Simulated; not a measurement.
# 4-layer antimonene (AA') in a perpendicular field

Wanted: the out-of-plane response of the 4-layer antimonene (AA'). A positive field points along +c.

Method: plane-wave DFT, PBE-D3(BJ), built-in PAW (set soft_1); PAW set soft_1.

### Step 1. The structure

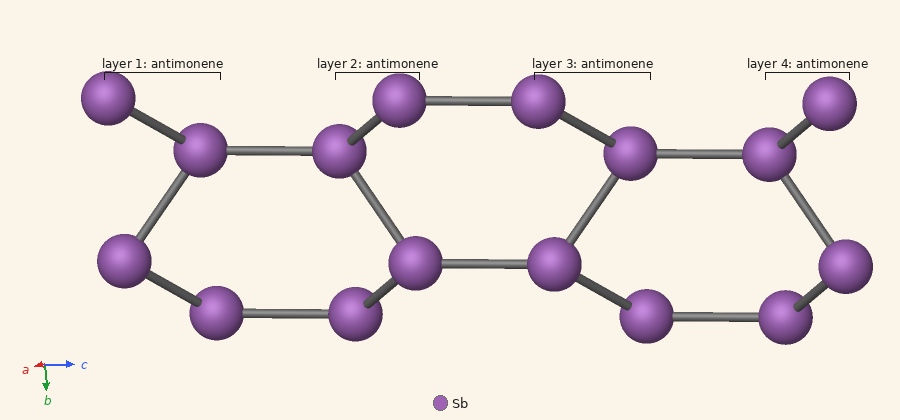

Start, viewed from the side, with the c axis across the page; antimony purple. 1×2×1 cells are drawn.

The cell holds 8 atoms: 8 Sb. Its edges and angles: a = 4.120 Å, b = 4.120 Å, c = 62.200 Å, α = 90.0°, β = 90.0°, γ = 120.0°. Regions: layer 1: antimonene, 2 atoms (2 Sb); layer 2: antimonene, 2 atoms (2 Sb); layer 3: antimonene, 2 atoms (2 Sb); layer 4: antimonene, 2 atoms (2 Sb). Vacuum lies along c.

### Step 2. Relaxation

The starting cell is a guess, so the in-plane lattice and the atoms are relaxed first, with the slab cut off from its images along the normal.

File input.yaml:

```yaml
crystal:
  lattice:
    - [4.12, 0.0, 0.0]
    - [-2.06, 3.5680246636, 0.0]
    - [0.0, 0.0, 62.1999999971]
  atoms:
    - { symbol: Sb, position: [0.6666666667, 0.3333333333, 0.3745980708] }
    - { symbol: Sb, position: [0.3333333333, 0.6666666667, 0.4011254019] }
    - { symbol: Sb, position: [0.3333333333, 0.6666666667, 0.4493569132] }
    - { symbol: Sb, position: [0.6666666667, 0.3333333333, 0.4758842444] }
    - { symbol: Sb, position: [0.6666666667, 0.3333333333, 0.5241157556] }
    - { symbol: Sb, position: [0.3333333333, 0.6666666667, 0.5506430868] }
    - { symbol: Sb, position: [0.3333333333, 0.6666666667, 0.5988745981] }
    - { symbol: Sb, position: [0.6666666667, 0.3333333333, 0.6254019292] }
  periodic: [true, true, false]
kpoints:
  mp_grid: { grid: [12, 12, 1] }
hamiltonian:
  xc: pbe
  dispersion: d3bj
  pseudopotentials: { kind: paw, paw: { folder: soft_1 } }
scf:
  occupations: { method: fermi_dirac, width: 0.05 }
  convergence: { dr2_threshold: 1.0e-09 }
relax:
  f_tol: 0.004
  max_steps: 90
  cell: {}
output:
  write_potential: true
  write_density: true
  volumetric_format: npy
```

On the command line:

```sh
> dft run input.yaml --threads 4 --pin off --max-ram 8192MiB --backend cpu --events-out ev --progress --plain --runs-dir out
```

Numbers of over 12 decimals in the logs are rounded to 6 here.

The program printed:

```text
Warning: relax.cell: scf.convergence.dr2_threshold = 1e-9 eV is looser than the 1.22070312579e-10 eV advised for a relaxation that steers and ends on the stress (1e-10 eV for each atom of the cell: 8, times the square of relax.cell.stress_2d_tol = 0.05 N/m over 25.6 Å (the atoms' height at the walk's start and 5 Å past either face), 1.953e-2 GPa, over a crystal's default 0.05). What an SCF threshold leaves in a stress goes as its square root, and in the free energy as the threshold itself, and one threshold admits the most on a small cell: [figures from the program's tests cut] Set scf.convergence.dr2_threshold to 1.22070312579e-10 eV or tighter. [rest of the remark cut]
Engine: dft, x86_64-unknown-linux-gnu
Pseudopotentials: kind: paw
Pseudopotential: Sb, paw, valence charge 15, recommended cutoff 420 eV (normal), soft_1/Sb.paw
Functional definition: PBE
  parameter kappa = 0.804
  parameter beta = 0.066725
  exchange = pbe_x(kappa = kappa, mu = beta*pi^2/3)
  correlation = pbe_c(beta = beta)
Crystal: 8 atoms, lattice volume = 914.356 Å³
Basis set: ecut = 420 eV, 17655 PW (Γ), exchange–correlation on 60×60×864 points (8 copies of the dense FFT grid, shifted against one another)
Bands: 72, of which v1, the nominal top of the filled ones, is band 60 counted from 1 (59 counted from 0)
Symmetry: 12 space group operations
Space group: P-6m2 (ITA 187), of the structure as read, at distance tolerance 9.7e-5 Å
k-points: 19 of 144 (time reversal used)
Non-local potential: Sb, projectors of the file, l = 0: 2, l = 1: 2, l = 2: 2, l = 3: 1
PAW form: soft (Blöchl's): semilocal exchange-correlation on the pseudo side does not see the compensation charge
PAW one-centre angular grid: Sb, 590 points (default); XC on 64 Gauss nodes
Initial density: superposition of atomic densities (neutral atoms: chi_scale 0, normalization atom)
Initial wavefunctions: pseudopotential atomic-orbital guess
Functional: x = pbe(κ = 0.804, μ = 0.219515), c = pbe(β = 0.066725)
iter 1 solved again at ethr=6.27e-4 eV; its pass at ethr=3.10e-3 eV (dr2=7.52e-1 eV) is discarded
SCF iter   1: F=—  HF=-51877.832532 eV  |F-HF|=—  |Δ(HF+E_count)|=         —  Δρ=8.46e-3  dr2=7.63e-1  ethr=6.27e-4  ⟨swp⟩=3.2  Hψ=9156  notcnv=0
preconditioner: auto → LDOS  [metal: Δε(μ)=0.037 eV  Ē_g=7.555 eV  σ=0.050 eV  W_gap=0.18  n_scr=140 (ndim 8)  ℏωp=7.8 eV  f_vac=0.682  D(μ)=4.09/eV (n_scr^D=16)  β→1.0]
SCF iter   2: F=—  HF=-51877.733374 eV  |F-HF|=—  |Δ(HF+E_count)|=   9.92e-2  Δρ=1.62e-3  dr2=3.26e-2  ethr=6.27e-4  ⟨swp⟩=4.1  Hψ=2185  notcnv=0
SCF iter   3: F=—  HF=-51877.740151 eV  |F-HF|=—  |Δ(HF+E_count)|=   6.78e-3  Δρ=9.18e-4  dr2=1.36e-2  ethr=2.71e-5  ⟨swp⟩=3.3  Hψ=3242  notcnv=0
SCF iter   4: F=—  HF=-51877.737354 eV  |F-HF|=—  |Δ(HF+E_count)|=   2.80e-3  Δρ=3.25e-4  dr2=1.54e-3  ethr=1.14e-5  ⟨swp⟩=3.0  Hψ=3060  notcnv=0  defer=1
SCF iter   5: F=—  HF=-51877.737358 eV  |F-HF|=—  |Δ(HF+E_count)|=   4.74e-6  Δρ=7.24e-5  dr2=1.12e-4  ethr=1.28e-6  ⟨swp⟩=3.0  Hψ=2887  notcnv=0  defer=1
SCF iter   6: F=—  HF=-51877.737395 eV  |F-HF|=—  |Δ(HF+E_count)|=   3.65e-5  Δρ=2.70e-5  dr2=9.40e-6  ethr=9.35e-8  ⟨swp⟩=3.0  Hψ=2871  notcnv=0  defer=1
SCF iter   7: F=—  HF=-51877.737563 eV  |F-HF|=—  |Δ(HF+E_count)|=   1.68e-4  Δρ=8.83e-6  dr2=9.91e-7  ethr=7.83e-9  ⟨swp⟩=3.0  Hψ=2843  notcnv=0  defer=1
SCF iter   8: F=—  HF=-51877.737563 eV  |F-HF|=—  |Δ(HF+E_count)|=   5.09e-7  Δρ=2.32e-6  dr2=1.26e-7  ethr=8.26e-10  ⟨swp⟩=3.0  Hψ=2940  notcnv=0  defer=1
SCF iter   9: F=—  HF=-51877.737563 eV  |F-HF|=—  |Δ(HF+E_count)|=   1.61e-7  Δρ=9.27e-7  dr2=1.67e-8  ethr=1.05e-10  ⟨swp⟩=3.3  Hψ=2773  notcnv=0  defer=1
SCF iter  10: F=—  HF=-51877.737563 eV  |F-HF|=—  |Δ(HF+E_count)|=   1.29e-8  Δρ=2.86e-7  dr2=2.44e-9  ethr=1.39e-11  ⟨swp⟩=3.1  Hψ=2822  notcnv=0  defer=1
SCF iter  11: F=-51877.737563 eV  HF=-51877.737563 eV  |F-HF|=1.16e-9  |Δ(HF+E_count)|=   5.45e-9  Δρ=6.40e-8  dr2=2.87e-10  ethr=1.00e-12  ⟨swp⟩=10.8  Hψ=8956  notcnv=0
SCF 1 converged in 11 iterations: F = -51877.737563 eV  dr2 = 2.87e-10
  greatest PAW one-centre occupation: 0.996 electrons in one spin orbital (limit 2), on the Sb atom at site 2 (counted from 0), in its partial waves of l = 2
relax step   1: F+E_penalty+E_count = -51877.73756344 eV  Δ(F+E_penalty+E_count) = +0.000e0 eV  max|allowed force component| = 8.094e-1 eV/Å  Δτ_max = 0.0000 Å  P = -0.119 N/m  Ω = 914.356 Å³  fix = [c, alpha, beta]  reactions: c -0.000 N/m  (11 SCF iters, accepted)
Crystal: 8 atoms, lattice volume = 918.291 Å³
Basis set: ecut = 420 eV, 17715 PW (Γ), exchange–correlation on 60×60×864 points (8 copies of the dense FFT grid, shifted against one another)
Initial density: handed on by an earlier stage of this run
Initial wavefunctions: those handed on with the density
iter 1 solved again at ethr=5.47e-5 eV; its pass at ethr=3.10e-3 eV (dr2=6.57e-2 eV) is discarded
SCF iter   1: F=—  HF=-51877.939704 eV  |F-HF|=—  |Δ(HF+E_count)|=         —  Δρ=2.77e-3  dr2=6.61e-2  ethr=5.47e-5  ⟨swp⟩=3.1  Hψ=7378  notcnv=0
preconditioner: auto → LDOS  [metal: Δε(μ)=0.065 eV  Ē_g=7.511 eV  σ=0.050 eV  W_gap=0.31  n_scr=140 (ndim 8)  ℏωp=7.7 eV  f_vac=0.681  D(μ)=3.68/eV (n_scr^D=16)  β→1.0]
SCF iter   2: F=—  HF=-51877.941255 eV  |F-HF|=—  |Δ(HF+E_count)|=   1.55e-3  Δρ=6.87e-4  dr2=9.32e-3  ethr=5.47e-5  ⟨swp⟩=3.8  Hψ=3078  notcnv=0
SCF iter   3: F=—  HF=-51877.939335 eV  |F-HF|=—  |Δ(HF+E_count)|=   1.92e-3  Δρ=3.65e-4  dr2=3.06e-3  ethr=7.77e-6  ⟨swp⟩=3.0  Hψ=2972  notcnv=0
SCF iter   4: F=—  HF=-51877.938833 eV  |F-HF|=—  |Δ(HF+E_count)|=   5.02e-4  Δρ=1.03e-4  dr2=3.81e-4  ethr=2.55e-6  ⟨swp⟩=3.0  Hψ=2952  notcnv=0
SCF iter   5: F=—  HF=-51877.938803 eV  |F-HF|=—  |Δ(HF+E_count)|=   3.08e-5  Δρ=3.85e-5  dr2=6.77e-5  ethr=3.17e-7  ⟨swp⟩=2.5  Hψ=2302  notcnv=0
SCF iter   6: F=—  HF=-51877.938805 eV  |F-HF|=—  |Δ(HF+E_count)|=   2.20e-6  Δρ=1.25e-5  dr2=4.82e-6  ethr=5.64e-8  ⟨swp⟩=2.9  Hψ=2760  notcnv=0
SCF iter   7: F=—  HF=-51877.938968 eV  |F-HF|=—  |Δ(HF+E_count)|=   1.63e-4  Δρ=3.55e-6  dr2=3.06e-7  ethr=4.02e-9  ⟨swp⟩=3.1  Hψ=2709  notcnv=0
SCF iter   8: F=—  HF=-51877.938968 eV  |F-HF|=—  |Δ(HF+E_count)|=   3.64e-7  Δρ=1.01e-6  dr2=1.50e-8  ethr=2.55e-10  ⟨swp⟩=3.3  Hψ=2604  notcnv=0
SCF iter   9: F=—  HF=-51877.938969 eV  |F-HF|=—  |Δ(HF+E_count)|=   2.34e-8  Δρ=4.73e-7  dr2=3.23e-9  ethr=1.25e-11  ⟨swp⟩=3.1  Hψ=2897  notcnv=0
SCF iter  10: F=-51877.938969 eV  HF=-51877.938969 eV  |F-HF|=2.08e-9  |Δ(HF+E_count)|=   2.71e-9  Δρ=9.21e-8  dr2=1.31e-10  ethr=1.00e-12  ⟨swp⟩=11.3  Hψ=9756  notcnv=0
SCF 2 converged in 10 iterations: F = -51877.938969 eV  dr2 = 1.31e-10
[...]
relax step   9: F+E_penalty+E_count = -51878.33991770 eV  Δ(F+E_penalty+E_count) = -6.617e-3 eV  max|allowed force component| = 8.472e-2 eV/Å  Δτ_max = 0.1918 Å  P = -0.303 N/m  Ω = 896.119 Å³  energy of the carried Pulay correction = +4.829e-4 eV  fix = [c, alpha, beta]  reactions: c -0.000 N/m  (11 SCF iters, accepted)
relax step  10: F+E_penalty+E_count = -51878.34637071 eV  Δ(F+E_penalty+E_count) = -6.453e-3 eV  max|allowed force component| = 9.249e-3 eV/Å  Δτ_max = 0.0655 Å  P = +0.036 N/m  Ω = 890.525 Å³  energy of the carried Pulay correction = +6.330e-4 eV  fix = [c, alpha, beta]  reactions: c +0.000 N/m  (10 SCF iters, accepted)
relax step  11: F+E_penalty+E_count = -51878.34667437 eV  Δ(F+E_penalty+E_count) = -3.037e-4 eV  max|allowed force component| = 2.274e-3 eV/Å  Δτ_max = 0.0217 Å  P = +0.010 N/m  Ω = 890.808 Å³  energy of the carried Pulay correction = +6.254e-4 eV  fix = [c, alpha, beta]  reactions: c +0.000 N/m  (9 SCF iters, accepted)
relax step  12: F+E_penalty+E_count = -51878.34677849 eV  Δ(F+E_penalty+E_count) = -1.041e-4 eV  max|allowed force component| = 6.544e-3 eV/Å  Δτ_max = 0.0258 Å  P = +0.021 N/m  Ω = 890.326 Å³  energy of the carried Pulay correction = +6.384e-4 eV  fix = [c, alpha, beta]  reactions: c +0.000 N/m  (9 SCF iters, accepted)
relax step  13: F+E_penalty+E_count = -51878.34674874 eV  Δ(F+E_penalty+E_count) = +2.975e-5 eV  max|allowed force component| = 8.503e-3 eV/Å  Δτ_max = 0.0050 Å  P = -0.028 N/m  Ω = 891.055 Å³  energy of the carried Pulay correction = +6.188e-4 eV  fix = [c, alpha, beta]  (8 SCF iters, rejected (line search))
relax step  14: F+E_penalty+E_count = -51878.34678433 eV  Δ(F+E_penalty+E_count) = -5.839e-6 eV  max|allowed force component| = 1.403e-4 eV/Å  Δτ_max = 0.0018 Å  P = +0.001 N/m  Ω = 890.641 Å³  energy of the carried Pulay correction = +6.299e-4 eV  fix = [c, alpha, beta]  reactions: c +0.000 N/m  (8 SCF iters, accepted)
Initial wavefunctions: pseudopotential atomic-orbital guess (no wavefunctions were taken with the density)
iter 1 solved again at ethr=3.29e-7 eV; its pass at ethr=3.10e-3 eV (dr2=3.94e-4 eV) is discarded
SCF iter   1: F=—  HF=-51878.345939 eV  |F-HF|=—  |Δ(HF+E_count)|=         —  Δρ=1.66e-5  dr2=9.70e-7  ethr=3.29e-7  ⟨swp⟩=6.3  Hψ=12973  notcnv=0
preconditioner: auto → Resta (q_TF=auto, 1.953 Å⁻¹)  ε∞=2.2  [insulator: Δε(μ)=0.507 eV  Ē_g=7.330 eV  σ=0.050 eV  W_gap=0.99  n_scr=128 (ndim 8)  ℏωp=7.9 eV  f_vac=0.640  D(μ)=0.04/eV (n_scr^D=0)  ε∞_Penn≈2.2  vacuum switching on, ρ_ref=3.9e-3 e/Å³]
SCF iter   2: F=—  HF=-51878.346098 eV  |F-HF|=—  |Δ(HF+E_count)|=   1.58e-4  Δρ=6.58e-6  dr2=8.82e-8  ethr=8.08e-10  ⟨swp⟩=3.6  Hψ=3417  notcnv=0
SCF iter   3: F=—  HF=-51878.346098 eV  |F-HF|=—  |Δ(HF+E_count)|=   4.46e-8  Δρ=1.94e-6  dr2=1.23e-8  ethr=7.35e-11  ⟨swp⟩=2.4  Hψ=2796  notcnv=0
SCF iter   4: F=—  HF=-51878.346098 eV  |F-HF|=—  |Δ(HF+E_count)|=   6.45e-9  Δρ=4.93e-7  dr2=1.55e-8  ethr=1.02e-11  ⟨swp⟩=3.6  Hψ=2983  notcnv=0
SCF iter   5: F=—  HF=-51878.346098 eV  |F-HF|=—  |Δ(HF+E_count)|=  6.62e-10  Δρ=2.81e-7  dr2=3.59e-9  ethr=1.02e-11  ⟨swp⟩=2.1  Hψ=1561  notcnv=0
SCF iter   6: F=-51878.346098 eV  HF=-51878.346098 eV  |F-HF|=4.07e-10  |Δ(HF+E_count)|=  1.46e-11  Δρ=9.44e-8  dr2=2.60e-10  ethr=1.00e-12  ⟨swp⟩=14.9  Hψ=9707  notcnv=0
SCF 15 converged in 6 iterations: F = -51878.346098 eV  dr2 = 2.60e-10
relax step  15: F+E_penalty+E_count = -51878.34609792 eV  Δ(F+E_penalty+E_count) = +6.864e-4 eV  max|allowed force component| = 1.845e-4 eV/Å  Δτ_max = 0.0000 Å  P = +0.003 N/m  Ω = 890.641 Å³  fix = [c, alpha, beta]  reactions: c +0.000 N/m  stress off target by 2.90e-3 N/m on what of the cell is left free  SCF on the basis re-selected at this cell (its energy is not comparable with the rows above)  (6 SCF iters)
basis re-selected at this cell: Δ(F+E_penalty+E_count) = +6.864e-4 eV, ΔP = +0.002 N/m vs the last step (what re-selecting the basis moved, of the pressure what is left beyond the Pulay correction that the steps carried, after the strain that the cell walked since its last selection, with what the two solves' SCF thresholds leave and, on support functions, any second-order correction that the steps lacked; it is no m [...]
WARN: The output density's exchange-correlation potential varies sharply where the density is thin. Do not read a vacuum level from v_tot or v_xc, or from such a field of the output density. On a cell that repeats whose density bears no net charge and no dipole along the vacuum's axis use v_es (v_loc + v_h of the components); under efield.dipole_correction with no amplitude use v_es + v_field, which holds any externa [...]
SCF converged after 6 iterations
Free energy (F): -51878.346098 eV
Harris-Foulkes:  -51878.346098 eV  (|F-HF|=4.07e-10)
Internal energy: -51878.345525 eV  (E = F + TS)
E sigma→0 (E₀):  -51878.345812 eV
Entropy (-TS):   -0.000573 eV (-0.072 meV/atom)
Fermi energy:    -4.212569 eV
--- Per-component energies (eV) ---
  E_band       = -3033.386387
  E_kinetic    = 1298.482041
  E_local      = -757636.143755  (includes V_loc(G=0)·N_el)
  E_nonlocal   = 3117.665943
  E_hartree    = 376881.498652
  E_xc         = -787.462750
  E_vxc        = -721.032451  (∫ρ·V_xc dr)
  E_paw        = -36348.290855  (= ΣΔE_a)
  E_vpaw       = -2855.367032  (= ΣTr[D̂ρ^β])
  E_aug_tail   = 0.001100  (compensation charges beyond the density's cutoff)
  E_ewald      = 361598.386375
  E_disp       = -2.482277  (pairwise vdW)
  E_smearing   = -0.000573  (= −TS)
  E_closure    = -0.000000  (closes the sum)
  Σ components = -51878.346098   (vs F -51878.346098, Δ=0.00e0)
--- Forces (eV/Å), atoms counted from 1 ---
  atom   1  Sb     0.00000000     0.00000000    -0.00002549
  atom   2  Sb     0.00000000    -0.00000000     0.00018451
  atom   3  Sb     0.00000000    -0.00000000    -0.00007904
  atom   4  Sb    -0.00000000     0.00000000     0.00001124
  atom   5  Sb    -0.00000000     0.00000000    -0.00001124
  atom   6  Sb     0.00000000    -0.00000000     0.00007904
  atom   7  Sb     0.00000000    -0.00000000    -0.00018451
  atom   8  Sb     0.00000000     0.00000000     0.00002549
  max |Σ_I F_I| component: 1.85e-17 eV/Å
--- 2D stress c σ (N/m, compression-positive) ---
        0.002897      -0.000000       0.000000
        0.000000       0.002897       0.000000
        0.000000       0.000000       0.000000
  P = ½ c Tr σ = 0.0029 N/m
--- Band table (eV; the first three rows and the last of 19) ---
  k-point 0: bands = [... 56 lower, -4.6987, -4.6774, -4.6774, -4.5565, -3.2588, -2.9754, -2.7490, -2.6257, ... 8 higher]
  k-point 1: bands = [... 56 lower, -4.9111, -4.8776, -4.8564, -4.5007, -2.7532, -2.5638, -2.4035, -2.3004, ... 8 higher]
  k-point 2: bands = [... 56 lower, -5.2725, -5.2514, -5.0808, -4.5222, -3.1704, -3.0274, -2.8656, -2.7135, ... 8 higher]
  k-point 18: bands = [... 56 lower, -6.6729, -6.3819, -6.3279, -6.2949, -3.8105, -3.5849, -3.3066, -3.0672, ... 8 higher]
  the weakly bound empty levels are not read free of the cell's end (no_gap_told)
--- Relaxed structure (14 steps of the walk, 13 accepted, 1 SCFs on fresh bases) ---
  F+E_penalty+E_count = -51878.34609792 eV   max|allowed force component| = 1.845e-4 eV/Å   (the final SCF, on the basis selected at the relaxed cell)
  cell:  # Å, volume = 890.6408 Å³
    - [4.066219, 0, 0.0]
    - [-2.033110, 3.521449, 0.0]
    - [0.0, 0.0, 62.1999999971]
  atoms:
    - { symbol: Sb, position: [0.666667, 0.333333, 0.349898] }
    - { symbol: Sb, position: [0.333333, 0.666667, 0.376464] }
    - { symbol: Sb, position: [0.333333, 0.666667, 0.441202] }
    - { symbol: Sb, position: [0.666667, 0.333333, 0.467783] }
    - { symbol: Sb, position: [0.666667, 0.333333, 0.532217] }
    - { symbol: Sb, position: [0.333333, 0.666667, 0.558798] }
    - { symbol: Sb, position: [0.333333, 0.666667, 0.623536] }
    - { symbol: Sb, position: [0.666667, 0.333333, 0.650102] }
```

Elapsed: 5.4 min, on 4 threads of Intel Xeon Platinum 8375C at 2.90GHz (Ice Lake), shared host; peak memory 2.2 GiB; 21 min of CPU time.

The steps of the relaxation:

```csv
step,energy less that of the first step (eV),largest force component (eV/Å),volume (Å³)
1,0.0000,0.8094,914.36
2,-0.2014,0.4275,918.29
3,-0.3304,0.2451,912.10
4,-0.4230,0.1342,908.72
5,-0.4786,0.0902,907.44
6,-0.5240,0.0980,899.03
7,-0.5657,0.1095,898.86
8,-0.5957,0.0646,891.42
9,-0.6024,0.0847,896.12
10,-0.6088,0.0092,890.53
11,-0.6091,0.0023,890.81
12,-0.6092,0.0065,890.33
13,-0.6092,0.0085,891.06
14,-0.6092,0.0001,890.64
15*,-0.6085,0.0002,890.64
```

Relaxation steps marked * repeat the geometry before them on a plane-wave basis chosen anew for their cell, so energy and pressure can jump there. Relaxation step 13 was tried and not accepted.

Forces are held to the 12 operations that the run works with; a distortion that breaks them can't arise in this run.

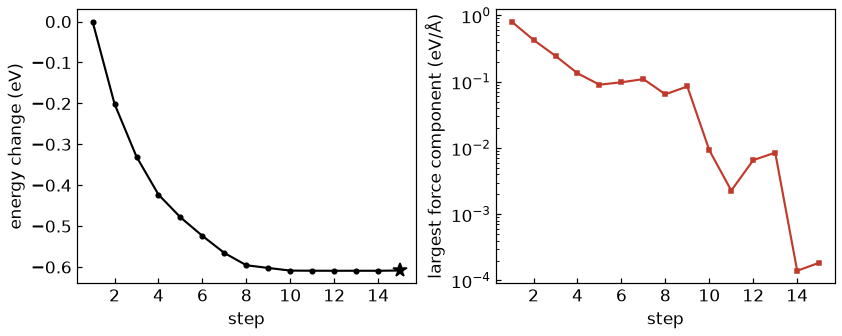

Energy and largest force along the relaxation. Stars mark steps on a basis chosen anew.

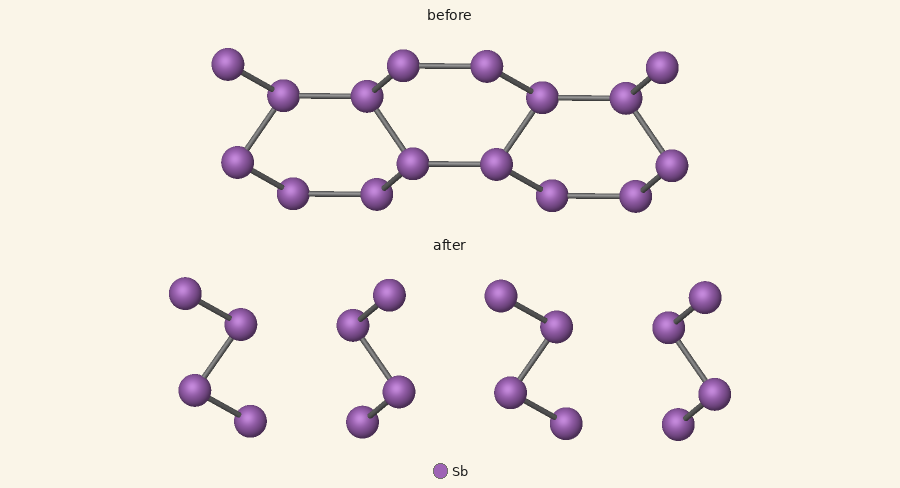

Before and after, at one scale.

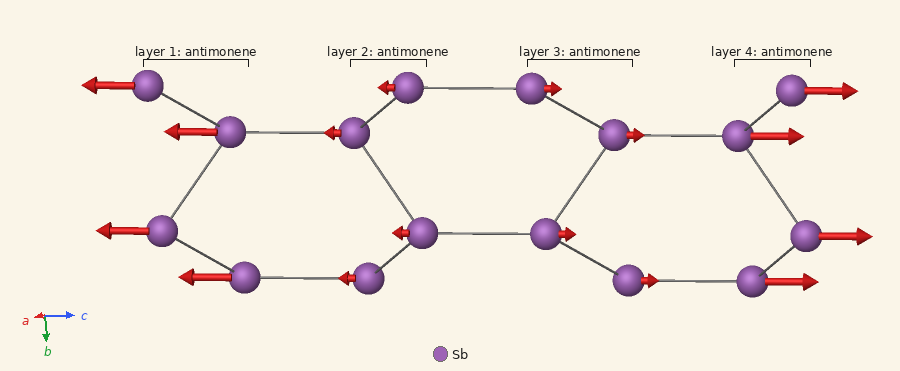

Displacements in the relaxation, scaled, measured against the changing cell; the longest in the cell stands for 1.54 Å. 1×2×1 cells are drawn.

```csv
cell as run,before,after,change
a (Å),4.120,4.066,-1.3 %
b (Å),4.120,4.066,-1.3 %
```

The atoms that moved most (Å, along periodic axes as changes of fractional coordinates times the final cell, across vacuum about the mean position):

```csv
atom,dx,dy,dz,length
Sb8,0.000,0.000,1.536,1.536
Sb1,0.000,0.000,-1.536,1.536
Sb2,0.000,0.000,-1.534,1.534
Sb7,0.000,0.000,1.534,1.534
Sb6,0.000,0.000,0.507,0.507
Sb3,0.000,0.000,-0.507,0.507
Sb5,0.000,0.000,0.504,0.504
Sb4,0.000,0.000,-0.504,0.504
```

Numbers from this step:

```
energy at zero smearing : -51878.3458 eV
```

The lattice constant a goes from 4.120 to 4.066 Å.

(Continued in part 2 of 3.)

[Logs are printed without paths, hosts, clocks, repeated set-up lines and the standing remarks that a program may print on its own settings, such as how far it seeks lower states.]

[Hosts, paths, dates, database ids (printed as entryN), source tags and the programs' standing remarks are cut or masked in the printed files.]

[Maps of the electrostatic potential energy from the program leave out the sawtooth potential of an applied field or a dipole correction, so their vacuum need not be flat; planar profiles and work functions include it.]
